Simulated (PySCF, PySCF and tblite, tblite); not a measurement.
# C₈H₁₂O: conformers and averaged spectra

Which conformers does C₈H₁₂O (`C#C[C@@H]1CCCOCC1`) populate, and what do their averaged NMR parameters look like?

Computed with tblite 0.8.0 (tight binding) and PySCF 2.14.0 (DFT, with response routines of our own); each step states its level. Atoms count from 0 throughout.

## 1. The starting structure

21 atoms, charge 0, multiplicity 1; geometry from: MMFF94s geometry.

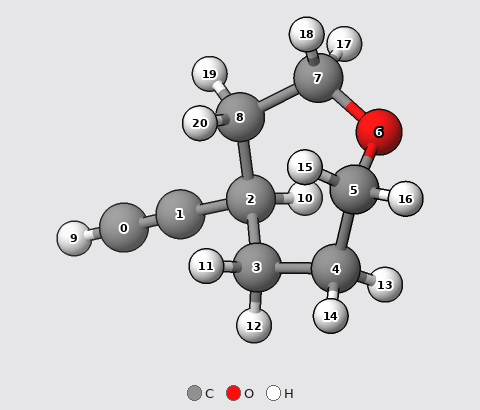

The starting geometry (carbon grey, oxygen red, hydrogen white), atoms numbered.

## 2. GFN2-xTB relaxation, conformer 1

What the job is given:

```
{"job": {"xc": "GFN2-xTB", "basis": "xTB", "kind": "relax"}, "charge": 0, "multiplicity": 1}
C      3.470300     0.886700    -0.533100
C      2.349900     0.570400    -0.206500
C      1.000200     0.161100     0.225500
C      0.559800    -1.056600    -0.609600
C     -0.718300    -1.755900    -0.116400
C     -1.916800    -0.825900     0.030100
O     -1.713600     0.000200     1.170600
C     -1.211300     1.301500     0.898600
C      0.038400     1.344700     0.022500
H      4.440500     1.174400    -0.823900
H      1.031500    -0.104900     1.284000
H      0.434300    -0.782200    -1.653400
H      1.359700    -1.811300    -0.579200
H     -0.504500    -2.238900     0.835900
H     -0.972700    -2.538600    -0.835400
H     -2.116800    -0.238400    -0.859000
H     -2.800200    -1.429200     0.235600
H     -0.993000     1.748600     1.864100
H     -2.017500     1.901000     0.451600
H      0.541900     2.305200     0.227100
H     -0.270800     1.405000    -1.029600
```

Launch:

```
> OMP_NUM_THREADS=1 python ens_run.py task.json out
```

This one command runs the whole study; its stages follow in the order run.

What it wrote:

```text
step      E/eV     max force
  0    -741.35774    1.286
  1    -741.37274    2.613
  2    -741.39812    0.781
  3    -741.41282    0.405
  4    -741.42112    0.225
  5    -741.43003    0.332
  6    -741.43245    0.169
  7    -741.43437    0.125
  8    -741.43590    0.120
  9    -741.43712    0.103
 10    -741.43785    0.059
 11    -741.43843    0.079
 12    -741.43907    0.123
 13    -741.43991    0.130
 14    -741.44080    0.088
 15    -741.44146    0.064
 16    -741.44180    0.042
 17    -741.44198    0.036
 18    -741.44198    0.036
 19    -741.44205    0.067
 20    -741.44218    0.035
 21    -741.44227    0.019
 22    -741.44237    0.032
 23    -741.44244    0.025
 24    -741.44250    0.021
 25    -741.44256    0.017
 26    -741.44264    0.026
 27    -741.44271    0.027
 28    -741.44279    0.021
 29    -741.44287    0.020
 30    -741.44298    0.029
 31    -741.44311    0.030
 32    -741.44322    0.023
 33    -741.44331    0.022
 34    -741.44339    0.019
 35    -741.44347    0.025
 36    -741.44355    0.019
 37    -741.44361    0.014
 38    -741.44365    0.014
 39    -741.44370    0.022
 40    -741.44375    0.023
 41    -741.44380    0.017
 42    -741.44384    0.014
 43    -741.44387    0.014
 44    -741.44390    0.015
 45    -741.44392    0.010
 46    -741.44394    0.008
 47    -741.44395    0.010
 48    -741.44397    0.012
 49    -741.44399    0.009
 50    -741.44400    0.009
 51    -741.44402    0.009
 52    -741.44403    0.012
 53    -741.44405    0.013
 54    -741.44407    0.011
 55    -741.44409    0.009
 56    -741.44410    0.009
 57    -741.44412    0.010
 58    -741.44414    0.009
 59    -741.44415    0.007
 60    -741.44416    0.009
 61    -741.44417    0.011
 62    -741.44419    0.013
 63    -741.44421    0.010
 64    -741.44423    0.011
 65    -741.44424    0.011
 66    -741.44426    0.009
 67    -741.44427    0.009
 68    -741.44428    0.006
 69    -741.44429    0.006
 70    -741.44430    0.006
 71    -741.44430    0.005
 72    -741.44430    0.004
```

Wall time 0.27 s (1 thread of AMD EPYC 9R45, shared host).

Relaxing gained 0.087 eV and moved the atoms by 0.06 Å on average (rms).

**GFN2-xTB relaxation, conformer 2**

What the job is given:

```
{"job": {"xc": "GFN2-xTB", "basis": "xTB", "kind": "relax"}, "charge": 0, "multiplicity": 1}
C      2.653700    -0.584800    -1.507500
C      1.978000    -0.119000    -0.625400
C      1.183300     0.443900     0.489000
C      0.389000    -0.639500     1.223800
C     -0.632300    -1.413400     0.394400
C     -1.967400    -0.694000     0.182700
O     -1.887600     0.725800     0.126100
C     -0.920900     1.236800    -0.781000
C      0.332300     1.621200    -0.015500
H      3.231000    -0.990000    -2.291000
H      1.887600     0.864800     1.204800
H      1.109000    -1.381000     1.621400
H     -0.111100    -0.212300     2.120100
H     -0.835300    -2.380600     0.857000
H     -0.207100    -1.648600    -0.589900
H     -2.461800    -1.061900    -0.707100
H     -2.624900    -0.930100     1.026900
H     -1.363600     2.132400    -1.221200
H     -0.730600     0.543600    -1.606200
H      0.030400     2.219000     0.863100
H      0.939200     2.284600    -0.643800
```

What it wrote:

```text
step      E/eV     max force
  0    -741.32613    0.937
  1    -741.36817    1.090
  2    -741.36191    2.050
  3    -741.38915    0.340
  4    -741.39915    0.368
  5    -741.41028    0.470
  6    -741.41313    0.177
  7    -741.41482    0.094
  8    -741.41643    0.234
  9    -741.41789    0.222
 10    -741.41891    0.092
 11    -741.41983    0.087
 12    -741.42110    0.215
 13    -741.42304    0.320
 14    -741.42538    0.297
 15    -741.42738    0.154
 16    -741.42876    0.086
 17    -741.42984    0.152
 18    -741.43097    0.167
 19    -741.43208    0.101
 20    -741.43298    0.064
 21    -741.43378    0.091
 22    -741.43467    0.123
 23    -741.43560    0.098
 24    -741.43629    0.046
 25    -741.43672    0.052
 26    -741.43701    0.061
 27    -741.43727    0.044
 28    -741.43748    0.034
 29    -741.43748    0.034
 30    -741.43757    0.027
 31    -741.43763    0.173
 32    -741.43778    0.062
 33    -741.43784    0.033
 34    -741.43796    0.025
 35    -741.43811    0.050
 36    -741.43824    0.044
 37    -741.43839    0.030
 38    -741.43854    0.029
 39    -741.43870    0.034
 40    -741.43888    0.039
 41    -741.43908    0.040
 42    -741.43930    0.034
 43    -741.43952    0.031
 44    -741.43969    0.031
 45    -741.43984    0.029
 46    -741.43997    0.025
 47    -741.44005    0.022
 48    -741.44011    0.019
 49    -741.44017    0.014
 50    -741.44023    0.023
 51    -741.44031    0.027
 52    -741.44039    0.026
 53    -741.44048    0.022
 54    -741.44058    0.022
 55    -741.44069    0.027
 56    -741.44081    0.026
 57    -741.44092    0.023
 58    -741.44102    0.021
 59    -741.44111    0.021
 60    -741.44119    0.015
 61    -741.44124    0.015
 62    -741.44127    0.011
 63    -741.44130    0.011
 64    -741.44132    0.012
 65    -741.44134    0.012
 66    -741.44136    0.011
 67    -741.44138    0.010
 68    -741.44140    0.011
 69    -741.44142    0.010
 70    -741.44143    0.008
 71    -741.44145    0.009
 72    -741.44147    0.012
 73    -741.44149    0.010
 74    -741.44150    0.006
 75    -741.44151    0.007
 76    -741.44151    0.006
 77    -741.44152    0.006
 78    -741.44152    0.006
 79    -741.44153    0.006
 80    -741.44154    0.006
 81    -741.44155    0.007
 82    -741.44156    0.009
 83    -741.44157    0.007
 84    -741.44158    0.006
 85    -741.44158    0.005
 86    -741.44159    0.004
```

It took 0.34 s on 1 thread of AMD EPYC 9R45, shared host.

Relaxing gained 0.115 eV and moved the atoms by 0.11 Å on average (rms).

## 3. GFN2-xTB relaxation, conformer 3

What the job is given:

```
{"job": {"xc": "GFN2-xTB", "basis": "xTB", "kind": "relax"}, "charge": 0, "multiplicity": 1}
C      3.676300    -0.041500     0.174200
C      2.475100     0.029000     0.332100
C      1.025200     0.099200     0.554300
C      0.349700    -1.181000     0.033800
C     -1.101000    -1.329900     0.509400
C     -2.119800    -0.573000    -0.353500
O     -1.647100     0.643000    -0.926200
C     -1.027900     1.541600    -0.003700
C      0.482800     1.384000    -0.093900
H      4.717000    -0.096100     0.029000
H      0.843000     0.170500     1.632400
H      0.417100    -1.268000    -1.048500
H      0.900500    -2.046100     0.454200
H     -1.180100    -0.998900     1.542200
H     -1.386200    -2.379500     0.508500
H     -2.422100    -1.208300    -1.176500
H     -3.020300    -0.366000     0.234200
H     -1.416100     1.409800     1.012700
H     -1.302200     2.550900    -0.328200
H      0.951300     2.254200     0.397900
H      0.776000     1.423000    -1.146700
```

What it wrote:

```text
step      E/eV     max force
  0    -741.34823    1.759
  1    -741.32641    4.165
  2    -741.39298    0.325
  3    -741.40056    0.273
  4    -741.41135    0.209
  5    -741.41804    0.175
  6    -741.42048    0.128
  7    -741.42243    0.091
  8    -741.42374    0.097
  9    -741.42468    0.064
 10    -741.42532    0.057
 11    -741.42602    0.066
 12    -741.42695    0.092
 13    -741.42811    0.099
 14    -741.42920    0.071
 15    -741.42992    0.049
 16    -741.43037    0.052
 17    -741.43075    0.054
 18    -741.43113    0.054
 19    -741.43145    0.037
 20    -741.43145    0.037
 21    -741.43156    0.031
 22    -741.43168    0.043
 23    -741.43167    0.112
 24    -741.43173    0.021
 25    -741.43177    0.020
 26    -741.43183    0.047
 27    -741.43187    0.035
 28    -741.43190    0.012
 29    -741.43193    0.023
 30    -741.43196    0.036
 31    -741.43199    0.030
 32    -741.43202    0.012
 33    -741.43205    0.015
 34    -741.43209    0.029
 35    -741.43212    0.026
 36    -741.43215    0.014
 37    -741.43218    0.014
 38    -741.43220    0.020
 39    -741.43223    0.020
 40    -741.43225    0.014
 41    -741.43227    0.010
 42    -741.43229    0.016
 43    -741.43230    0.015
 44    -741.43231    0.008
 45    -741.43232    0.007
 46    -741.43233    0.008
 47    -741.43233    0.006
 48    -741.43234    0.004
 49    -741.43234    0.005
 50    -741.43234    0.007
 51    -741.43235    0.005
 52    -741.43235    0.004
```

It took 0.2 s on 1 thread of AMD EPYC 9R45, shared host.

Relaxing gained 0.084 eV and moved the atoms by 0.05 Å on average (rms).

GFN2-xTB relaxation, conformer 4:

What the job is given:

```
{"job": {"xc": "GFN2-xTB", "basis": "xTB", "kind": "relax"}, "charge": 0, "multiplicity": 1}
C      3.087500    -0.501400     1.411000
C      2.219500    -0.218800     0.604300
C      1.181500     0.113100    -0.369100
C      0.298400     1.257700     0.180800
C     -1.065800     1.411400    -0.470400
C     -2.107500     0.440200     0.073700
O     -1.933700    -0.888700    -0.390000
C     -0.741300    -1.531900     0.072000
C      0.436300    -1.156300    -0.814800
H      3.834600    -0.742900     2.123000
H      1.682900     0.503000    -1.265000
H      0.153800     1.130700     1.274400
H      0.851100     2.191500     0.082200
H     -0.967800     1.306100    -1.567200
H     -1.422000     2.440200    -0.274900
H     -2.130200     0.454800     1.184600
H     -3.091900     0.764700    -0.261400
H     -0.930100    -2.616300    -0.048300
H     -0.573600    -1.351700     1.140100
H      0.075300    -1.002400    -1.835900
H      1.134200    -1.986400    -0.849600
```

What it wrote:

```text
step      E/eV     max force
  0    -741.32296    1.973
  1    -741.28171    5.243
  2    -741.38756    0.373
  3    -741.39857    0.275
  4    -741.41474    0.233
  5    -741.41953    0.196
  6    -741.42345    0.095
  7    -741.42541    0.101
  8    -741.42677    0.075
  9    -741.42745    0.049
 10    -741.42786    0.040
 11    -741.42786    0.040
 12    -741.42802    0.035
 13    -741.42827    0.230
 14    -741.42852    0.148
 15    -741.42873    0.053
 16    -741.42900    0.044
 17    -741.42950    0.138
 18    -741.42990    0.136
 19    -741.43025    0.064
 20    -741.43056    0.043
 21    -741.43093    0.099
 22    -741.43132    0.117
 23    -741.43162    0.070
 24    -741.43181    0.034
 25    -741.43195    0.048
 26    -741.43206    0.052
 27    -741.43214    0.029
 28    -741.43220    0.019
 29    -741.43225    0.028
 30    -741.43229    0.029
 31    -741.43232    0.014
 32    -741.43235    0.014
 33    -741.43238    0.026
 34    -741.43242    0.034
 35    -741.43246    0.025
 36    -741.43251    0.017
 37    -741.43255    0.022
 38    -741.43260    0.039
 39    -741.43267    0.040
 40    -741.43273    0.022
 41    -741.43277    0.012
 42    -741.43280    0.019
 43    -741.43283    0.019
 44    -741.43284    0.010
 45    -741.43286    0.008
 46    -741.43288    0.016
 47    -741.43290    0.023
 48    -741.43293    0.020
 49    -741.43296    0.013
 50    -741.43298    0.014
 51    -741.43300    0.016
 52    -741.43302    0.013
 53    -741.43304    0.009
 54    -741.43305    0.008
 55    -741.43306    0.013
 56    -741.43308    0.014
 57    -741.43309    0.011
 58    -741.43311    0.011
 59    -741.43313    0.014
 60    -741.43316    0.016
 61    -741.43319    0.016
 62    -741.43322    0.013
 63    -741.43325    0.011
 64    -741.43328    0.014
 65    -741.43330    0.014
 66    -741.43333    0.010
 67    -741.43334    0.008
 68    -741.43336    0.010
 69    -741.43338    0.014
 70    -741.43340    0.016
 71    -741.43343    0.013
 72    -741.43344    0.009
 73    -741.43345    0.008
 74    -741.43346    0.007
 75    -741.43347    0.008
 76    -741.43349    0.008
 77    -741.43350    0.009
 78    -741.43351    0.010
 79    -741.43351    0.019
 80    -741.43352    0.006
 81    -741.43353    0.016
 82    -741.43354    0.016
 83    -741.43355    0.009
 84    -741.43357    0.008
 85    -741.43358    0.016
 86    -741.43359    0.015
 87    -741.43360    0.007
 88    -741.43361    0.008
 89    -741.43363    0.017
 90    -741.43364    0.019
 91    -741.43365    0.012
 92    -741.43366    0.006
 93    -741.43366    0.011
 94    -741.43367    0.016
 95    -741.43368    0.015
 96    -741.43369    0.008
 97    -741.43370    0.008
 98    -741.43370    0.011
 99    -741.43371    0.010
100    -741.43371    0.005
101    -741.43371    0.004
```

Run time: 0.37 s. Hardware: 1 thread of AMD EPYC 9R45, shared host.

Gain 0.111 eV; displacement 0.07 Å root mean square.

## 4. GFN2-xTB relaxation, conformer 5

What the job is given:

```
{"job": {"xc": "GFN2-xTB", "basis": "xTB", "kind": "relax"}, "charge": 0, "multiplicity": 1}
C      3.213500     1.235800     0.373700
C      2.031100     1.026200     0.534800
C      0.603200     0.752700     0.759300
C      0.356900    -0.736100     0.987400
C      0.107500    -1.579100    -0.253800
C     -1.345600    -1.501000    -0.737100
O     -1.672400    -0.266500    -1.365200
C     -1.630300     0.873700    -0.503300
C     -0.209200     1.389800    -0.382700
H      4.237700     1.429900     0.225800
H      0.309100     1.265900     1.685600
H      1.213400    -1.172000     1.533500
H     -0.501500    -0.862900     1.685600
H      0.328900    -2.625800    -0.021200
H      0.791500    -1.270600    -1.059800
H     -1.503300    -2.280000    -1.473900
H     -2.043400    -1.698100     0.085000
H     -2.110200     0.658000     0.459700
H     -2.243800     1.637600    -0.997700
H     -0.243800     2.477600    -0.198500
H      0.301500     1.261800    -1.337900
```

What it wrote:

```text
step      E/eV     max force
  0    -741.32727    1.539
  1    -741.33400    3.449
  2    -741.37927    0.655
  3    -741.39281    0.373
  4    -741.40152    0.205
  5    -741.41312    0.358
  6    -741.41603    0.170
  7    -741.41798    0.084
  8    -741.41910    0.109
  9    -741.41998    0.090
 10    -741.42054    0.054
 11    -741.42102    0.048
 12    -741.42147    0.076
 13    -741.42195    0.071
 14    -741.42245    0.044
 15    -741.42294    0.041
 16    -741.42343    0.056
 17    -741.42396    0.056
 18    -741.42452    0.052
 19    -741.42509    0.047
 20    -741.42560    0.045
 21    -741.42602    0.052
 22    -741.42634    0.049
 23    -741.42657    0.031
 24    -741.42657    0.031
 25    -741.42665    0.024
 26    -741.42671    0.136
 27    -741.42677    0.070
 28    -741.42682    0.016
 29    -741.42684    0.012
 30    -741.42689    0.031
 31    -741.42691    0.021
 32    -741.42693    0.010
 33    -741.42695    0.019
 34    -741.42697    0.025
 35    -741.42700    0.017
 36    -741.42701    0.010
 37    -741.42703    0.013
 38    -741.42704    0.019
 39    -741.42706    0.016
 40    -741.42708    0.010
 41    -741.42710    0.012
 42    -741.42712    0.019
 43    -741.42714    0.017
 44    -741.42716    0.009
 45    -741.42717    0.007
 46    -741.42718    0.012
 47    -741.42720    0.013
 48    -741.42721    0.011
 49    -741.42723    0.008
 50    -741.42724    0.007
 51    -741.42725    0.006
 52    -741.42725    0.008
 53    -741.42726    0.009
 54    -741.42727    0.007
 55    -741.42728    0.008
 56    -741.42729    0.007
 57    -741.42730    0.006
 58    -741.42731    0.007
 59    -741.42731    0.008
 60    -741.42732    0.007
 61    -741.42733    0.007
 62    -741.42734    0.008
 63    -741.42735    0.009
 64    -741.42736    0.009
 65    -741.42737    0.007
 66    -741.42738    0.006
 67    -741.42738    0.009
 68    -741.42739    0.009
 69    -741.42740    0.007
 70    -741.42741    0.009
 71    -741.42742    0.009
 72    -741.42743    0.008
 73    -741.42744    0.005
 74    -741.42745    0.006
 75    -741.42745    0.006
 76    -741.42746    0.007
 77    -741.42746    0.005
 78    -741.42747    0.004
```

Wall time 0.29 s (1 thread of AMD EPYC 9R45, shared host).

Relaxing gained 0.100 eV and moved the atoms by 0.06 Å on average (rms).

GFN2-xTB relaxation, conformer 6:

What the job is given:

```
{"job": {"xc": "GFN2-xTB", "basis": "xTB", "kind": "relax"}, "charge": 0, "multiplicity": 1}
C      3.457200    -0.960200    -0.432400
C      2.326200    -0.605900    -0.170600
C      0.963400    -0.185200     0.181000
C     -0.007200    -1.357400    -0.027900
C     -1.497500    -1.045900    -0.132100
C     -1.972900     0.128500     0.701700
O     -1.791500     1.352900    -0.010300
C     -0.481900     1.911400     0.075200
C      0.586100     1.066800    -0.625700
H      4.435500    -1.267000    -0.668600
H      0.955600     0.077400     1.243100
H      0.274300    -1.947400    -0.907200
H      0.127700    -2.053200     0.835200
H     -2.050500    -1.944300     0.144800
H     -1.733400    -0.841800    -1.192000
H     -3.049500     0.028300     0.876300
H     -1.497700     0.169700     1.697200
H     -0.231400     2.100200     1.117800
H     -0.542800     2.883900    -0.421900
H      1.472400     1.709400    -0.738200
H      0.249000     0.796900    -1.631100
```

What it wrote:

```text
step      E/eV     max force
  0    -741.31670    1.781
  1    -741.30738    4.215
  2    -741.37538    0.509
  3    -741.38696    0.360
  4    -741.39734    0.213
  5    -741.40786    0.268
  6    -741.41038    0.128
  7    -741.41273    0.088
  8    -741.41412    0.101
  9    -741.41503    0.062
 10    -741.41550    0.039
 11    -741.41550    0.039
 12    -741.41571    0.035
 13    -741.41607    0.281
 14    -741.41642    0.185
 15    -741.41672    0.064
 16    -741.41705    0.045
 17    -741.41763    0.140
 18    -741.41806    0.131
 19    -741.41849    0.058
 20    -741.41890    0.046
 21    -741.41935    0.097
 22    -741.41976    0.098
 23    -741.42006    0.051
 24    -741.42025    0.033
 25    -741.42037    0.046
 26    -741.42046    0.043
 27    -741.42056    0.022
 28    -741.42066    0.025
 29    -741.42077    0.041
 30    -741.42086    0.034
 31    -741.42094    0.024
 32    -741.42101    0.024
 33    -741.42110    0.037
 34    -741.42119    0.039
 35    -741.42129    0.025
 36    -741.42139    0.019
 37    -741.42148    0.027
 38    -741.42155    0.028
 39    -741.42162    0.017
 40    -741.42168    0.015
 41    -741.42174    0.021
 42    -741.42178    0.022
 43    -741.42181    0.011
 44    -741.42183    0.009
 45    -741.42185    0.015
 46    -741.42187    0.017
 47    -741.42189    0.014
 48    -741.42191    0.012
 49    -741.42193    0.009
 50    -741.42194    0.009
 51    -741.42195    0.005
 52    -741.42195    0.006
 53    -741.42196    0.007
 54    -741.42196    0.008
 55    -741.42197    0.007
 56    -741.42197    0.006
 57    -741.42198    0.009
 58    -741.42199    0.012
 59    -741.42199    0.010
 60    -741.42200    0.006
 61    -741.42201    0.006
 62    -741.42201    0.011
 63    -741.42202    0.010
 64    -741.42203    0.005
 65    -741.42203    0.006
 66    -741.42204    0.010
 67    -741.42205    0.013
 68    -741.42206    0.011
 69    -741.42207    0.007
 70    -741.42208    0.007
 71    -741.42208    0.010
 72    -741.42209    0.008
 73    -741.42210    0.005
 74    -741.42210    0.004
 75    -741.42210    0.007
 76    -741.42211    0.006
 77    -741.42211    0.005
 78    -741.42211    0.006
 79    -741.42212    0.005
 80    -741.42212    0.016
 81    -741.42213    0.014
 82    -741.42213    0.005
 83    -741.42214    0.006
 84    -741.42214    0.010
 85    -741.42215    0.006
 86    -741.42215    0.005
```

Run time: 0.32 s. Hardware: 1 thread of AMD EPYC 9R45, shared host.

The energy fell by 0.105 eV, and the atoms moved 0.06 Å (root mean square).

(Part 1 of 4 ends here.)
